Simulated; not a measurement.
```sh
dft run in.yaml --threads 2 --pin off --events-out ev --progress --plain --max-ram 4352MiB
```

```yaml
crystal:
  periodic: [false, false, false]
  atoms:
    - {symbol: O, position_ang: [-0.752689, 0.860035, -0.894270]}
    - {symbol: C, position_ang: [-0.145622, 0.459245, 0.465938]}
    - {symbol: Mg, position_ang: [-0.233412, -1.665690, 0.970954]}
    - {symbol: H, position_ang: [-0.298298, 0.458372, -1.650596]}
    - {symbol: H, position_ang: [-0.805366, 1.821458, -1.034355]}
    - {symbol: H, position_ang: [0.837590, 0.934989, 0.476324]}
    - {symbol: H, position_ang: [-0.787747, 1.020194, 1.148686]}
    - {symbol: H, position_ang: [-0.308937, -3.311062, 1.259720]}
basis:
  gaussian: {orbitals: def2-TZVPP}
total_charge: 1
hamiltonian: {xc: r2scan, dispersion: d4}
```

Work out the structure from the coordinates.

Formula CH₅MgO⁺. The point group is C1. Coordination: 1 O trigonal pyramidal; 1 C tetrahedral; 1 Mg linear.

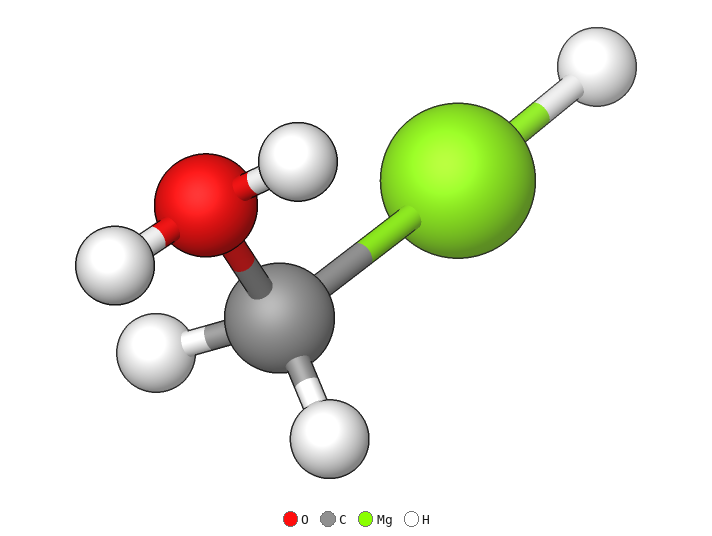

The r2SCAN-D4/def2-TZVPP run behind this (8 atoms in its input) took 3 s of wall time on 2 threads of Arm Neoverse V1. The host was shared, and the program was a development build.
